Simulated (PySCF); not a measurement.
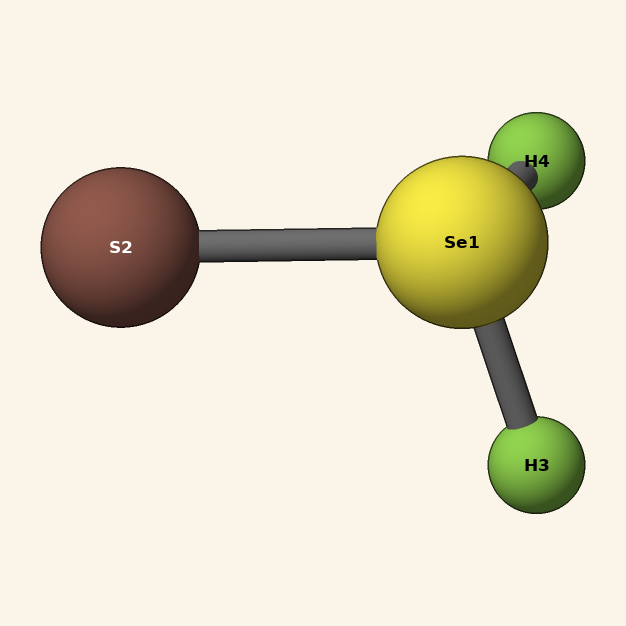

The questions are on atomic polar tensor charges. The geometry was computed by an optimisation with PBE0/def2-TZVP. Properties computed with RKS-based PBE0, Se def2-TZVP, S def2-TZVP, H def2-TZVP; non-relativistic; density fitting (PySCF 2.14.0).

List the atomic polar tensor charges.

| atom | value (e) |
| --- | --- |
| Se1 | 0.67 |
| S2 | −0.46 |
| H3 | −0.10 |
| H4 | −0.10 |

Timing: the PySCF run behind this (4 atoms in its input) took 17 s (wall time) on 4 threads (processor not recorded).
